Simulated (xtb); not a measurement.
# Run report: CH4AlF3O (charge +1), geometry relaxation (part 1 of 3)

The run: geometry relaxation of CH4AlF3O, charge +1, multiplicity 2. Method and program: GFN2-xTB, GBSA solvent h2o (xtb 6.7.1).

The geometry was optimised with GFN2-xTB.

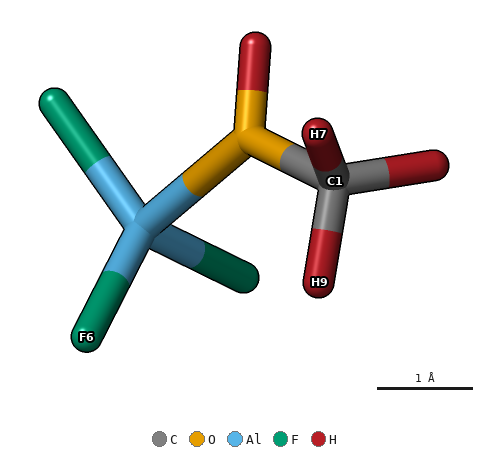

**Figure 1.** The input geometry (stick view, seen at a tilt; atoms are numbered from 1 in the order of the input). Sticks mark near contacts.

The input (in.coord):
```
$coord angs
     0.3916000    -1.1101200     0.8214900  C
     0.5014100    -0.1363700    -0.2065300  O
    -0.6582500     1.2466600    -0.7099200  Al
    -1.8226900     0.4231200    -1.5368000  F
     0.4675300     2.0419900    -1.6161700  F
    -1.0903900     1.8237200     0.7694800  F
     1.2934900    -1.1200100     1.4365300  H
     0.2103700    -2.1006800     0.4009600  H
    -0.4599200    -0.8165000     1.4316800  H
     1.2499400    -0.3029200    -0.7877100  H
$end
```

Launch command:
```bash
xtb in.coord --opt -c 1 --uhf 1 --gbsa h2o --norestart --molden -P 1 > run.log 2> xtb.err
```

Log:
```
* xtb version 6.7.1
   ID    Z sym.   atoms
    1    6 C      1
    2    8 O      2
    3   13 Al     3
    4    9 F      4-6
    5    1 H      7-10

           -------------------------------------------------
          |                Calculation Setup                |
           -------------------------------------------------

          program call               : xtb in.coord --opt -c 1 --uhf 1 --gbsa h2o --norestart --molden -P 1
          coordinate file            : in.coord
          omp threads                :                     1

           -------------------------------------------------
          |                 G F N 2 - x T B                 |
           -------------------------------------------------

      * Hamiltonian:
        H0-scaling (s, p, d)           1.850000    2.230000    2.230000
        zeta-weighting                 0.500000
      * Dispersion:
        s8                             2.700000
        a1                             0.520000
        a2                             5.000000
        s9                             5.000000
      * Repulsion:
        kExp                           1.500000    1.000000
        rExp                           1.000000
      * Coulomb:
        alpha                          2.000000
        third order                    shell-resolved
        anisotropic                    true
        a3                             3.000000
        a5                             4.000000
        cn-shift                       1.200000
        cn-exp                         4.000000
        max-rad                        5.000000

      * Solvation model:               GBSA
        Solvent                        h2o
        Parameter file                 internal GFN2-xTB/GBSA
        Dielectric constant                8.0200E+01
        Reference state                gsolv [1 M gas/solution]
        Free energy shift                  1.8574E-03 Eh       1.1656E+00 kcal/mol
        Temperature                        2.9815E+02 K
        Density                            1.0000E+00 kg/L
        Solvent mass                       1.8000E+01 g/mol
        Interaction kernel             Still
        Born radius scaling (c1)           1.5524E+00
        Born radii integrator          GBOBC
        Born offset                        2.4628E-02 a0       4.6540E-02 AA
        H-bond correction              true
        Ion screening                  false
        Surface tension                    1.0000E-05 Eh       1.5569E+01 dyn/cm
        Grid points                               230 per atom

          ...................................................
          :                      SETUP                      :
          :.................................................:
          :  # basis functions                  34          :
          :  # atomic orbitals                  33          :
          :  # shells                           17          :
          :  # electrons                        37          :
          :  max. iterations                   250          :
          :  Hamiltonian                  GFN2-xTB          :
          :  restarted?                      false          :
          :  GBSA solvation                   true          :
          :  PC potential                    false          :
          :  electronic temp.          300.0000000     K    :
          :  accuracy                    1.0000000          :
          :  -> integral cutoff          0.2500000E+02      :
          :  -> integral neglect         0.1000000E-07      :
          :  -> SCF convergence          0.1000000E-05 Eh   :
          :  -> wf. convergence          0.1000000E-03 e    :
          :  Broyden damping             0.4000000          :
          :  net charge                          1          :
          :  unpaired electrons                  1          :
          ...................................................

 iter      E             dE          RMSdq      gap      omega  full diag
   1    -23.3374014 -0.233374E+02  0.780E+00    7.40       0.0  T
   2    -23.4086196 -0.712182E-01  0.675E+00    8.74       1.0  T
   3    -23.4189608 -0.103412E-01  0.431E+00    9.03       1.0  T
   4    -23.4111008  0.786003E-02  0.144E+00    8.65       1.0  T
   5    -23.4214455 -0.103447E-01  0.507E-01    9.04       1.0  T
   6    -23.4217998 -0.354306E-03  0.535E-01    9.01       1.0  T
   7    -23.4234542 -0.165437E-02  0.270E-01    9.10       1.0  T
   8    -23.4226863  0.767913E-03  0.344E-01    9.06       1.0  T
   9    -23.4237977 -0.111146E-02  0.742E-02    9.09       1.0  T
  10    -23.4238458 -0.480733E-04  0.220E-02    9.10       1.4  T
  11    -23.4238437  0.214176E-05  0.207E-02    9.10       1.5  T
  12    -23.4238468 -0.319321E-05  0.746E-03    9.10       4.2  T
  13    -23.4238473 -0.413771E-06  0.365E-03    9.10       8.7  T
  14    -23.4238474 -0.117741E-06  0.913E-04    9.10      34.6  T
  15    -23.4238474 -0.546600E-08  0.369E-04    9.10      85.6  T

   *** convergence criteria satisfied after 15 iterations ***

         #    Occupation            Energy/Eh            Energy/eV
      -------------------------------------------------------------
         1        2.0000           -0.8595118             -23.3885
       ...           ...                  ...                  ...
        13        2.0000           -0.5469581             -14.8835
        14        2.0000           -0.5454891             -14.8435
        15        2.0000           -0.5407206             -14.7138
        16        1.9991           -0.5370246             -14.6132
        17        1.9971           -0.5358630             -14.5816
        18        1.9051           -0.5324621             -14.4890
        19        1.0986           -0.5282171             -14.3735 (HOMO)
        20                         -0.1938008              -5.2736 (LUMO)
        21                         -0.1303635              -3.5474
        22                         -0.0772314              -2.1016
        23                         -0.0559971              -1.5238
        24                         -0.0160088              -0.4356
       ...                                ...                  ...
        33                          1.0011746              27.2433
      -------------------------------------------------------------
                  HL-Gap            0.3344163 Eh            9.0999 eV
             Fermi-level           -0.4456639 Eh          -12.1271 eV

 SCC (total)                   0 d,  0 h,  0 min,  0.005 sec
 SCC setup                      ...        0 min,  0.000 sec (  3.589%)
 Dispersion                     ...        0 min,  0.000 sec (  0.581%)
 classical contributions        ...        0 min,  0.000 sec (  0.236%)
 integral evaluation            ...        0 min,  0.001 sec ( 15.700%)
 iterations                     ...        0 min,  0.003 sec ( 52.417%)
 molecular gradient             ...        0 min,  0.001 sec ( 26.197%)
 printout                       ...        0 min,  0.000 sec (  1.135%)

         :::::::::::::::::::::::::::::::::::::::::::::::::::::
         ::                     SUMMARY                     ::
         :::::::::::::::::::::::::::::::::::::::::::::::::::::
         :: total energy             -23.306921407402 Eh    ::
         :: total w/o Gsasa/hb       -23.297807428701 Eh    ::
         :: gradient norm              0.068010027880 Eh/a0 ::
         :: HOMO-LUMO gap              9.099930964026 eV    ::
         ::.................................................::
         :: SCC energy               -23.423842798635 Eh    ::
         :: -> isotropic ES            0.241635740203 Eh    ::
         :: -> anisotropic ES         -0.006132494058 Eh    ::
         :: -> anisotropic XC          0.002525715349 Eh    ::
         :: -> dispersion             -0.003570161601 Eh    ::
         :: -> Gsolv                  -0.134017945653 Eh    ::
         ::    -> Gelec               -0.124903966952 Eh    ::
         ::    -> Gsasa                0.001665935635 Eh    ::
         ::    -> Ghb                 -0.012637357462 Eh    ::
         ::    -> Gshift               0.001857443127 Eh    ::
         :: repulsion energy           0.116921391233 Eh    ::
         :: add. restraining           0.000000000000 Eh    ::
         :: total charge               1.000000000000 e     ::
         :::::::::::::::::::::::::::::::::::::::::::::::::::::

      -----------------------------------------------------------
     |                   =====================                   |
     |                        A N C O P T                        |
     |                   =====================                   |
     |               Approximate Normal Coordinate               |
     |                Rational Function Optimizer                |
      -----------------------------------------------------------
      -----------------------------------------------------------
     |                   =====================                   |
     |                        A N C O P T                        |
     |                   =====================                   |
     |               Approximate Normal Coordinate               |
     |                Rational Function Optimizer                |
      -----------------------------------------------------------

          ...................................................
          :                      SETUP                      :
          :.................................................:
          :   optimization level            normal          :
          :   max. optcycles                   200          :
          :   ANC micro-cycles                  20          :
          :   degrees of freedom                24          :
          :.................................................:
          :   RF solver                   davidson          :
          :   write xtbopt.log                true          :
          :   linear?                        false          :
          :   energy convergence         0.5000000E-05 Eh   :
          :   grad. convergence          0.1000000E-02 Eh/α :
          :   maxmium RF displ.          1.0000000          :
          :   Hlow (freq-cutoff)         0.1000000E-01      :
          :   Hmax (freq-cutoff)         5.0000000          :
          :   S6 in model hess.         20.0000000          :
          ...................................................

generating ANC from exact Hessian ...
Using Lindh-Hessian (1995)
 Shifting diagonal of input Hessian by    4.2244486953821941E-003
 Lowest  eigenvalues of input Hessian
    0.000000    0.000000    0.000000    0.000000    0.000000    0.000000
    0.010000    0.013267    0.017217    0.035154    0.035879    0.050257
    0.064415    0.087257    0.117865    0.128917    0.150972    0.172906
 Highest eigenvalues
    1.128008    1.144214    1.413163    1.557552    1.767692    1.836296

........................................................................
.............................. CYCLE    1 ..............................
........................................................................

 iter      E             dE          RMSdq      gap      omega  full diag
   1    -23.4238474 -0.234238E+02  0.154E-04    9.10       0.0  T
   2    -23.4238474  0.337268E-08  0.568E-04    9.10      55.6  T
   3    -23.4238474 -0.360492E-08  0.227E-05    9.10    1391.1  T
     SCC iter.                  ...        0 min,  0.001 sec
     gradient                   ...        0 min,  0.001 sec
 * total energy  :   -23.3069214 Eh     change       -0.1483489E-08 Eh
   gradient norm :     0.0679998 Eh/α   predicted     0.0000000E+00 (-100.00%)
   displ. norm   :     0.1524265 α      lambda       -0.5486125E-02
   maximum displ.:     0.0827872 α      in ANC's #9, #11, #8, ...

........................................................................
.............................. CYCLE    2 ..............................
........................................................................

 iter      E             dE          RMSdq      gap      omega  full diag
   1    -23.4184031 -0.234184E+02  0.636E-01    9.03       0.0  T
   2    -23.3729581  0.454451E-01  0.201E+00    9.28       1.0  T
   3    -23.4195200 -0.465619E-01  0.458E-01    9.10       1.0  T
   4    -23.4199719 -0.451922E-03  0.345E-01    9.13       1.0  T
   5    -23.4206663 -0.694431E-03  0.191E-01    9.17       1.0  T
   6    -23.4208892 -0.222864E-03  0.111E-01    9.19       1.0  T
   7    -23.4209900 -0.100799E-03  0.167E-02    9.20       1.9  T
   8    -23.4209896  0.394104E-06  0.110E-02    9.21       2.9  T
   9    -23.4209902 -0.585317E-06  0.697E-03    9.20       4.5  T
  10    -23.4209906 -0.437953E-06  0.105E-03    9.20      30.0  T
  11    -23.4209906 -0.174776E-08  0.968E-04    9.20      32.7  T
  12    -23.4209906 -0.357784E-08  0.674E-04    9.20      46.9  T
     SCC iter.                  ...        0 min,  0.002 sec
     gradient                   ...        0 min,  0.001 sec
 * total energy  :   -23.3110581 Eh     change       -0.4136725E-02 Eh
   gradient norm :     0.0379790 Eh/α   predicted    -0.2806794E-02 ( -32.15%)
   displ. norm   :     0.1804587 α      lambda       -0.3523215E-02
   maximum displ.:     0.1028031 α      in ANC's #9, #11, #5, ...

........................................................................
.............................. CYCLE    3 ..............................
........................................................................
```

The xtb run behind this (10 atoms in its input) took 0.07 s of wall time on one thread of Intel Xeon 6975P-C (Granite Rapids). The host was shared, so the time is rough.
